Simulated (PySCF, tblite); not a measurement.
# C4H12ClN2P2SeSi+, a complex of two parts as drawn: infrared bands, NMR shifts, interaction energy and electronic excitations, part 2 of 4

tblite 0.8.0 and PySCF 2.14.0. Atoms count from 0, parts from 1.

## 4. Shielding tensors: PBE0/pcSseg-1

Job settings and geometry (Å):

```
{"job": {"kind": "nmr", "xc": "PBE0", "basis": "pcSseg-1"}, "charge": 1, "multiplicity": 1, "parts": [{"atoms": "0-10", "charge": 0, "multiplicity": 1}, {"atoms": "11-22", "charge": 1, "multiplicity": 1}]}
C     -2.313537    -0.470063    -0.729940
C     -1.087775     0.184695    -0.218715
N     -0.977944     1.460502     0.086937
C      0.276020     1.814816     0.504066
Cl     0.607747     3.438486     0.905339
C      1.208291     0.831554     0.562512
Se     0.482534    -0.775081     0.022603
H     -2.662110     0.022814    -1.636605
H     -3.115186    -0.429498     0.006459
H     -2.105515    -1.514650    -0.955595
H      2.229684     0.954085     0.868376
N     -4.007840     4.338831    -0.305766
Si    -2.372754     2.866817    -0.049467
P     -1.609508     3.703031    -2.000786
P     -2.152979     3.703172     2.036418
H     -3.709184     5.260221     0.001491
H     -4.259410     4.405940    -1.288226
H     -4.845449     4.095665     0.214046
H     -3.418333     1.879092    -0.309816
H     -1.289227     4.960538    -1.514376
H     -0.299968     3.259996    -1.922614
H     -1.690041     2.529360     2.619305
H     -3.467405     3.420749     2.393554
```

Method: GIAO PBE0/pcSseg-1 NMR shielding, non-relativistic, gas phase.

The program printed:

```text
coarse grid: 93512 points
cycle   1  E = -4101.3482570649  dE =  8.067e-01  |g| = 8.282e-01  |ddm| = 4.801e+00
cycle   2  E = -4101.2969177574  dE =  5.134e-02  |g| = 8.024e-01  |ddm| = 1.437e+00
cycle   3  E = -4101.3946436952  dE = -9.773e-02  |g| = 3.094e-01  |ddm| = 1.055e+00
cycle   4  E = -4101.4172896652  dE = -2.265e-02  |g| = 1.123e-01  |ddm| = 4.086e-01
cycle   5  E = -4101.4200609092  dE = -2.771e-03  |g| = 1.770e-02  |ddm| = 1.213e-01
cycle   6  E = -4101.4201278112  dE = -6.690e-05  |g| = 5.828e-03  |ddm| = 2.053e-02
cycle   7  E = -4101.4201347928  dE = -6.982e-06  |g| = 1.754e-03  |ddm| = 7.134e-03
final grid: 191880 points
cycle   8  E = -4101.4202520654  dE =  8.521e-07  |g| = 2.666e-03  |ddm| = 6.284e-03
cycle   9  E = -4101.4202482934  dE =  3.772e-06  |g| = 4.667e-03  |ddm| = 7.092e-03
cycle  10  E = -4101.4202538422  dE = -5.549e-06  |g| = 5.162e-04  |ddm| = 4.440e-03
cycle  11  E = -4101.4202539161  dE = -7.387e-08  |g| = 7.469e-05  |ddm| = 6.564e-04
cycle  12  E = -4101.4202539173  dE = -1.220e-09  |g| = 2.939e-05  |ddm| = 9.618e-05
cycle  13  E = -4101.4202539175  dE = -1.728e-10  |g| = 7.330e-06  |ddm| = 3.393e-05
converged SCF energy = -4101.4202539175

GIAO shielding tensors (ppm)
atom      isotropic    diamagn.    paramagn.     s11        s22        s33       span
  0 C      162.002     248.463     -86.462    146.195    160.106    179.703     33.508
  1 C      -11.002     264.698    -275.700   -116.590    -25.720    109.305    225.895
  2 N      -19.728     345.868    -365.595   -176.163    -51.151    168.130    344.293
  3 C       41.734     258.200    -216.466    -34.071     76.567     82.706    116.777
  4 Cl     658.220    1147.909    -489.690    456.913    655.081    862.665    405.752
  5 C       51.871     258.333    -206.462    -29.419     47.742    137.291    166.710
  6 Se     989.809    2998.463   -2008.654    456.709   1168.355   1344.362    887.653
  7 H       28.525      29.456      -0.930     22.791     28.590     34.195     11.404
  8 H       28.462      29.323      -0.861     23.278     27.671     34.436     11.158
  9 H       28.485      30.221      -1.737     22.093     29.122     34.240     12.147
 10 H       23.973      32.424      -8.451     19.359     25.812     26.750      7.390
 11 N      215.090     319.944    -104.854    204.034    210.427    230.809     26.774
 12 Si     439.276     877.337    -438.061    324.388    470.244    523.195    198.807
 13 P      557.746     968.729    -410.984    447.697    583.063    642.478    194.781
 14 P      563.881     968.353    -404.471    472.026    589.810    629.808    157.782
 15 H       29.938      25.423       4.515     24.922     27.555     37.336     12.413
 16 H       29.485      25.824       3.661     22.570     27.646     38.239     15.670
 17 H       29.690      25.502       4.188     23.827     25.779     39.464     15.638
 18 H       26.157      31.790      -5.632     20.291     26.459     31.722     11.431
 19 H       29.365      31.416      -2.052     25.957     26.439     35.699      9.742
 20 H       30.264      31.657      -1.393     23.951     30.224     36.618     12.667
 21 H       29.919      31.016      -1.097     24.085     30.157     35.515     11.429
 22 H       29.479      31.185      -1.706     23.666     26.817     37.954     14.288

== part 1 alone, relaxed ==
coarse grid: 49376 points
cycle   1  E = -3070.2931178161  dE =  2.611e-01  |g| = 7.793e-01  |ddm| = 3.550e+00
cycle   2  E = -3070.2541394485  dE =  3.898e-02  |g| = 7.380e-01  |ddm| = 9.349e-01
cycle   3  E = -3070.3290585424  dE = -7.492e-02  |g| = 2.488e-01  |ddm| = 7.666e-01
cycle   4  E = -3070.3417245203  dE = -1.267e-02  |g| = 8.628e-02  |ddm| = 2.737e-01
cycle   5  E = -3070.3433554393  dE = -1.631e-03  |g| = 1.970e-02  |ddm| = 8.821e-02
cycle   6  E = -3070.3434377038  dE = -8.226e-05  |g| = 5.131e-03  |ddm| = 1.815e-02
cycle   7  E = -3070.3434426592  dE = -4.955e-06  |g| = 2.410e-03  |ddm| = 7.495e-03
final grid: 102136 points
cycle   8  E = -3070.3434538008  dE =  5.488e-06  |g| = 5.043e-03  |ddm| = 8.181e-03
cycle   9  E = -3070.3434281644  dE =  2.564e-05  |g| = 1.085e-02  |ddm| = 1.702e-02
cycle  10  E = -3070.3434609819  dE = -3.282e-05  |g| = 3.542e-04  |ddm| = 1.146e-02
cycle  11  E = -3070.3434610113  dE = -2.942e-08  |g| = 7.404e-05  |ddm| = 3.708e-04
cycle  12  E = -3070.3434610125  dE = -1.211e-09  |g| = 2.763e-05  |ddm| = 9.459e-05
cycle  13  E = -3070.3434610127  dE = -1.642e-10  |g| = 3.067e-06  |ddm| = 2.486e-05
converged SCF energy = -3070.3434610127

GIAO shielding tensors (ppm)
atom      isotropic    diamagn.    paramagn.     s11        s22        s33       span
  0 C      161.205     245.753     -84.549    142.899    148.862    191.852     48.953
  1 C        3.585     257.555    -253.970    -66.330    -14.715     91.800    158.129
  2 N      -93.491     330.496    -423.986   -348.733    -96.665    164.925    513.658
  3 C       41.320     250.955    -209.636    -23.488     65.637     81.809    105.298
  4 Cl     722.189    1145.061    -422.872    477.761    663.268   1025.537    547.777
  5 C       57.019     256.581    -199.561    -23.409     71.077    123.391    146.800
  6 Se     998.073    2998.390   -2000.317    449.119   1226.572   1318.527    869.407
  7 H       28.736      27.439       1.297     24.704     26.738     34.766     10.062
  8 H       28.638      27.777       0.861     23.809     27.095     35.011     11.202
  9 H       28.866      28.037       0.829     23.675     28.846     34.076     10.401
 10 H       24.628      31.196      -6.568     20.863     25.164     27.856      6.992

== part 2 alone, relaxed ==
coarse grid: 10896 points
cycle   1  E = -1031.0033078695  dE =  3.012e-01  |g| = 2.537e-01  |ddm| = 2.909e+00
cycle   2  E = -1031.0041753762  dE = -8.675e-04  |g| = 2.612e-01  |ddm| = 7.997e-01
cycle   3  E = -1031.0265361436  dE = -2.236e-02  |g| = 3.423e-02  |ddm| = 4.217e-01
cycle   4  E = -1031.0268525892  dE = -3.164e-04  |g| = 4.760e-03  |ddm| = 4.702e-02
cycle   5  E = -1031.0268578190  dE = -5.230e-06  |g| = 1.979e-03  |ddm| = 9.589e-03
final grid: 89752 points
cycle   6  E = -1031.0454155114  dE = -1.966e-05  |g| = 4.796e-03  |ddm| = 2.106e-02
cycle   7  E = -1031.0454124438  dE =  3.068e-06  |g| = 6.191e-03  |ddm| = 8.405e-03
cycle   8  E = -1031.0454205559  dE = -8.112e-06  |g| = 3.643e-04  |ddm| = 4.514e-03
cycle   9  E = -1031.0454205862  dE = -3.027e-08  |g| = 9.224e-05  |ddm| = 5.786e-04
cycle  10  E = -1031.0454205887  dE = -2.471e-09  |g| = 1.906e-05  |ddm| = 1.534e-04
cycle  11  E = -1031.0454205888  dE = -1.169e-10  |g| = 5.593e-06  |ddm| = 3.674e-05
converged SCF energy = -1031.0454205888

GIAO shielding tensors (ppm)
atom      isotropic    diamagn.    paramagn.     s11        s22        s33       span
  0 N      214.330     321.077    -106.747    192.698    221.437    228.855     36.157
  1 Si     294.920     880.842    -585.922    178.771    334.332    371.656    192.885
  2 P      576.113     967.459    -391.346    539.462    565.077    623.800     84.338
  3 P      574.175     967.526    -393.352    519.799    563.826    638.899    119.100
  4 H       28.557      30.417      -1.860     23.762     25.079     36.830     13.068
  5 H       28.349      29.091      -0.743     21.647     24.397     39.002     17.355
  6 H       28.455      29.227      -0.771     21.822     24.756     38.788     16.966
  7 H       25.575      29.637      -4.062     22.495     23.991     30.240      7.745
  8 H       29.109      29.799      -0.691     23.685     26.951     36.690     13.005
  9 H       28.960      28.935       0.025     23.883     25.208     37.789     13.906
 10 H       29.023      29.524      -0.501     23.296     26.697     37.076     13.779
 11 H       28.649      28.861      -0.212     23.438     25.183     37.326     13.887
```

Wall time 2.3 min (1 thread of Arm Neoverse V2, shared host); peak memory 1.6 GiB.

The references, computed at this level on geometries of the same kind, shield at (ppm): ¹H TMS 31.72, ¹³C TMS 186.9, ²⁹Si TMS 349.2, ¹⁵N NH3 267.7, ³¹P H3PO4 318.4, ⁷⁷Se Me2Se 1758, ³⁵Cl HCl 950. Their shielding less the atom's gives the shift. The references are single molecules in the gas phase, so shifts against H2O, NH3, PH3, H3PO4 or CFCl3 are not on the usual liquid scales and can be off by tens of ppm.

```csv
atoms,environment,σ (ppm),δ (ppm)
C1,"carbon bonded to C, N, Se",-11.0,197.9
C3,"carbon bonded to C, Cl, N",41.7,145.2
C5,"carbon bonded to C, Se, H",51.9,135.1
C0,"carbon bonded to C, 3 H",162.0,24.9
H10,"hydrogen on a carbon bonded to C, Se",23.97,7.74
H18,"hydrogen on a silicon bonded to 2 N, 2 P",26.16,5.56
H8,hydrogen on a carbon bonded to C,28.46,3.26
H9,hydrogen on a carbon bonded to C,28.48,3.23
H7,hydrogen on a carbon bonded to C,28.53,3.19
H19,hydrogen on a phosphorus bonded to Si,29.36,2.35
H22,hydrogen on a phosphorus bonded to Si,29.48,2.24
H16,hydrogen on a nitrogen bonded to Si,29.48,2.23
H17,hydrogen on a nitrogen bonded to Si,29.69,2.03
H21,hydrogen on a phosphorus bonded to Si,29.92,1.80
H15,hydrogen on a nitrogen bonded to Si,29.94,1.78
H20,hydrogen on a phosphorus bonded to Si,30.26,1.45
N2,"nitrogen bonded to 2 C, Si",-19.7,287.5
N11,"nitrogen bonded to Si, 3 H",215.1,52.6
Cl4,chlorine bonded to C,658,292
Se6,selenium bonded to 2 C,990,769
Si12,"silicon bonded to 2 N, 2 P, H",439.3,-90.1
P13,"phosphorus bonded to Si, 2 H",557.7,-239.4
P14,"phosphorus bonded to Si, 2 H",563.9,-245.5
```

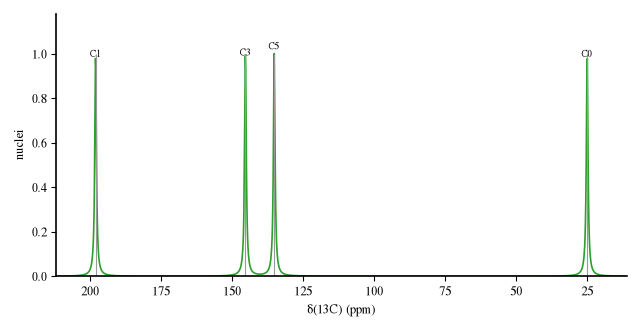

¹³C lines at the computed shifts, without couplings. Lines are broadened to a width of 0.69 ppm (Lorentzian).

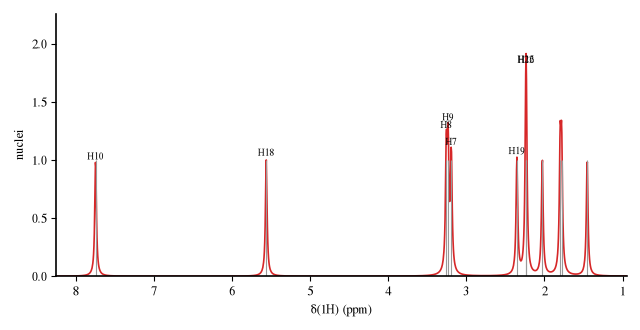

¹H lines at the computed shifts, without couplings. Lines are broadened to a width of 0.03 ppm (Lorentzian).

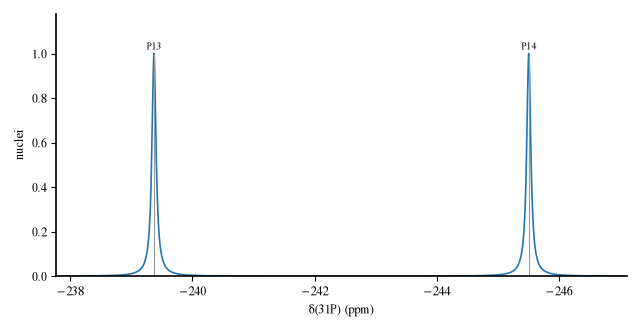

³¹P lines at the computed shifts, without couplings. Lines are broadened to a width of 0.08 ppm (Lorentzian).

Charges from the same density, by scheme (e):

```
atoms  Mulliken    IAO  Hirshfeld  ESP fit
   C0     -0.15  -0.44      -0.10    -0.60
   C1     -0.05   0.01       0.08     0.02
   N2     -0.69  -0.26      -0.08     0.31
   C3      0.22   0.04       0.05    -0.31
  Cl4      0.04   0.08       0.10     0.11
   C5     -0.19  -0.35      -0.09    -0.21
  Se6      0.39   0.53       0.30     0.30
  N11     -0.51  -0.62      -0.15    -0.63
 Si12      0.48   0.58       0.24     0.02
  P13     -0.13  -0.06       0.00    -0.30
  P14     -0.15  -0.06      -0.01    -0.25
```

ESP fit charges:

C0 -0.60; C1 0.02; N2 0.31; C3 -0.31; Cl4 0.11; C5 -0.21; Se6 0.30; H7 0.24; H8 0.20; H9 0.25; H10 0.28; N11 -0.63; Si12 0.02; P13 -0.30; P14 -0.25; H15 0.34; H16 0.32; H17 0.33; H18 0.01; H19 0.15; H20 0.16; H21 0.15; H22 0.11

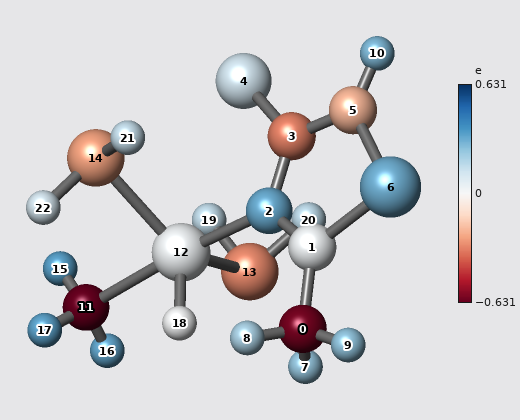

ESP fit charges, as colours on the atoms.

Mayer bond orders: C0–C1 1.08, C1–N2 1.43, N2–C3 1.10, C3–Cl4 1.13, C3–C5 1.49, C5–Se6 1.23, Se6–C1 1.25, N11–Si12 0.30, Si12–P13 1.02, Si12–P14 0.97, N2–Si12 0.36.

Ring of atoms C1, N2, C3, C5, Se6: NICS(0) -12.5, NICS(1) -10.3, NICS(1)zz -20.9 ppm (means of both faces).

What binding changes (parts relaxed alone, same level, their own basis):

```
atom  σ alone (ppm)  σ in the cluster  shift on binding (ppm)
Si12         294.92            439.28                 -144.36
  N2         -93.49            -19.73                  -73.76
 Cl4         722.19            658.22                  +63.97
 P13         576.11            557.75                  +18.37
  C1           3.58            -11.00                  +14.59
 H15          28.56             29.94                   -1.38
 H20          28.96             30.26                   -1.30
 H17          28.46             29.69                   -1.23
 H16          28.35             29.48                   -1.14
```

(Continued in part 3 of 4.)
